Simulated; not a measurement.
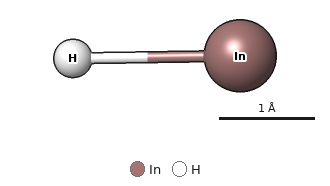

*The structure as given in the input (ball-and-stick view, seen on its broad side). Sticks mark near contacts.*

Run report: InH, geometry relaxation

- system: InH
- method: PBE0/def2-SVP, RKS, core potentials def2-SVP

Figures and captions count atoms from 1; the log counts them from 0 in places.

Input
```yaml
crystal:
  periodic: [false, false, false]
  atoms:
    - {symbol: In, position_ang: [0.409500, 0.542400, 0.286100]}
    - {symbol: H, position_ang: [1.229400, -1.003900, 0.568100]}
basis:
  gaussian: {orbitals: def2-SVP}
hamiltonian: {xc: pbe0}
relax: {}
```

Machine: 1 thread of Arm Neoverse V2, 24 GiB of memory available, shared host.

Launched with:
```bash
dft run molecule.yaml --threads 1 --pin off --max-ram 3480MiB --events-out events.jsonl --progress --plain --runs-dir runs
```

What the program printed
```
The last accepted step is kept in runs//last_step.txt (removed where the run ends without a failure and the disk answers)
Functional definition: PBE0
  name "PBE0"
  parameter a = 0.25
  parameter kappa = 0.804
  parameter beta = 0.06672455060314922
  exchange = (1 - a)*pbe_x(kappa = kappa, mu = beta*pi^2/3) + a*exact_x
  correlation = pbe_c(beta = beta)
426 factors; integrals over basis functions are off by at most 2.6e-4 eV
mean field evaluation 1: about -5188.8361 eV, gradient 9.8e0 eV
mean field evaluation 2: about -5189.1310 eV, gradient 5.7e0 eV
mean field evaluation 4: about -5189.3105 eV, gradient 1.2e-1 eV
mean field evaluation 8: about -5189.3107 eV, gradient 5.7e-5 eV
mean field -5189.31067420 eV, -190.7036498356 hartree, gradient 6.4e-5 eV, S^2 0.000000; 0 other end points of the search recorded, 0 dependent functions left out
the calculation of the forces begins
reference -5189.31069770 eV, -190.7036506992 hartree; 11, 11 occupied and 20, 20 virtual orbitals, 426 factors
relax step   1: F+E_penalty+E_count = -5189.31067420 eV  Δ(F+E_penalty+E_count) = +0.000e0 eV  max|allowed force component| = 7.184e-1 eV/Å  Δτ_max = 0.0000 Å  (19 SCF iters, accepted)
these checks for a lower state are left out or cut short: starts, cluster_reference, orbital_swaps, neighbouring_geometries, increment
426 factors; integrals over basis functions are off by at most 2.8e-4 eV
mean field evaluation 16: about -5189.3410 eV, gradient 2.4e-5 eV
mean field -5189.34103098 eV, -190.7047654270 hartree, gradient 2.4e-5 eV, S^2 0.000000; 0 other end points of the search recorded, 0 dependent functions left out
the calculation of the forces begins
reference -5189.34105443 eV, -190.7047662886 hartree; 11, 11 occupied and 20, 20 virtual orbitals, 426 factors
relax step   2: F+E_penalty+E_count = -5189.34103098 eV  Δ(F+E_penalty+E_count) = -3.036e-2 eV  max|allowed force component| = 2.254e-1 eV/Å  Δτ_max = 0.0628 Å  (22 SCF iters, accepted)
these checks for a lower state are left out or cut short: starts, cluster_reference, orbital_swaps, neighbouring_geometries, increment
426 factors; integrals over basis functions are off by at most 2.4e-4 eV
mean field -5189.34550257 eV, -190.7049297548 hartree, gradient 3.6e-5 eV, S^2 0.000000; 0 other end points of the search recorded, 0 dependent functions left out
the calculation of the forces begins
reference -5189.34552605 eV, -190.7049306177 hartree; 11, 11 occupied and 20, 20 virtual orbitals, 426 factors
relax step   3: F+E_penalty+E_count = -5189.34550257 eV  Δ(F+E_penalty+E_count) = -4.472e-3 eV  max|allowed force component| = 5.315e-2 eV/Å  Δτ_max = 0.0217 Å  (20 SCF iters, accepted)
these checks for a lower state are left out or cut short: starts, cluster_reference, orbital_swaps, neighbouring_geometries, increment
426 factors; integrals over basis functions are off by at most 2.5e-4 eV
mean field -5189.34573779 eV, -190.7049383989 hartree, gradient 3.3e-5 eV, S^2 0.000000; 0 other end points of the search recorded, 0 dependent functions left out
the calculation of the forces begins
reference -5189.34576126 eV, -190.7049392616 hartree; 11, 11 occupied and 20, 20 virtual orbitals, 426 factors
relax step   4: F+E_penalty+E_count = -5189.34573779 eV  Δ(F+E_penalty+E_count) = -2.352e-4 eV  max|allowed force component| = 1.908e-3 eV/Å  Δτ_max = 0.0037 Å  (22 SCF iters, accepted)
426 factors; integrals over basis functions are off by at most 2.5e-4 eV
mean field evaluation 32: about -5189.3457 eV, gradient 3.3e-5 eV
```

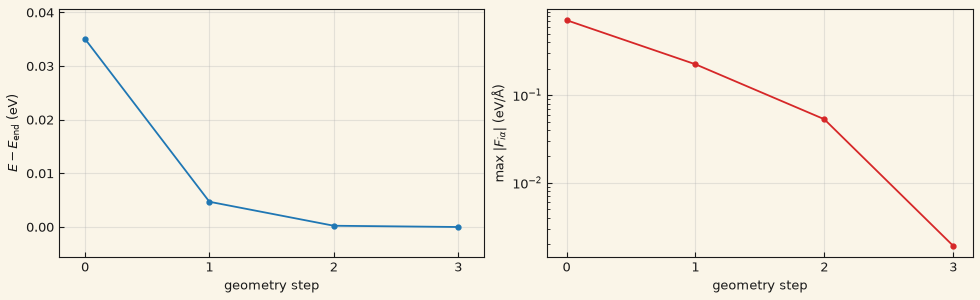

*Progress of the relaxation, step by step (the first geometry is step 0 here and step 1 in the log).*

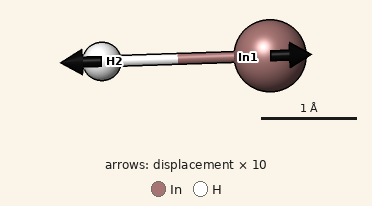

*The starting structure with the displacements as black arrows, magnified 10 times (ball-and-stick view, seen at a tilt). The two geometries are laid on each other by the best rigid fit.*

After 3 geometry steps the energy has fallen by 0.035 eV. The largest force component goes from 0.72 to 0.0019 eV/Å. The largest moves after the best rigid fit, 0.045 Å, are those of In1 and H2. By element the largest moves are H 0.045 Å, In 0.045 Å. Among the contacts that change: In1–H2 1.773 → 1.863 Å. (Atoms are counted from 1 in the order of the input.)

```
mean field -5189.34573779 eV, -190.7049383989 hartree, gradient 3.3e-5 eV, S^2 0.000000; 1 other end points of the search recorded, 0 dependent functions left out
the calculation of the forces begins
reference -5189.34576126 eV, -190.7049392616 hartree; 11, 11 occupied and 20, 20 virtual orbitals, 426 factors
Total energy: -5189.34576126 eV, -190.7049392616 hartree
Atom 0 at     0.388747     0.581539     0.278962 Å, force    -0.001012     0.001908    -0.000348 eV/Å
Atom 1 at     1.250153    -1.043039     0.575238 Å, force     0.001012    -0.001908     0.000348 eV/Å
Dipole moment:    -0.061250     0.115514    -0.021066 e Å
```

Trajectory as extended XYZ (Å, eV, eV/Å), 4 frames, from step=1 to step=4
```
2
Properties=species:S:1:pos:R:3:forces:R:3 step=1 energy=-5189.31067
In    0.4095    0.5424    0.2861   -0.3809   0.7184  -0.1310
H     1.2294   -1.0039    0.5681    0.3809  -0.7184   0.1310
2
Properties=species:S:1:pos:R:3:forces:R:3 step=2 energy=-5189.34103
In    0.3804    0.5972    0.2761    0.1195  -0.2254   0.0411
H     1.2585   -1.0587    0.5781   -0.1195   0.2254  -0.0411
2
Properties=species:S:1:pos:R:3:forces:R:3 step=3 energy=-5189.34550
In    0.3905    0.5783    0.2796   -0.0282   0.0532  -0.0097
H     1.2484   -1.0398    0.5746    0.0282  -0.0532   0.0097
2
Properties=species:S:1:pos:R:3:forces:R:3 step=4 energy=-5189.34574
In    0.3887    0.5815    0.2790   -0.0010   0.0019  -0.0003
H     1.2502   -1.0430    0.5752    0.0010  -0.0019   0.0003
```

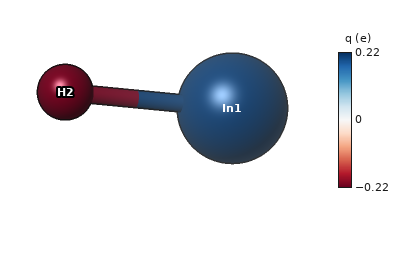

*Mulliken charges, as the colour of each atom (ball-and-stick view, seen at a tilt; atoms are numbered from 1 in the order of the input).*

By element: In +0.21 and H −0.21 e.

Key numbers

| quantity | value |
| --- | --- |
| outcome | converged |
| total energy | −190.704939 hartree |
| basis functions | 31 |
| largest force | 0.002 eV/Å |
| SCF solution under orbital rotations | stable |
| dipole moment | 0.64 D |
| wall time | 3.6 s |
| peak memory | 0.081 GiB |
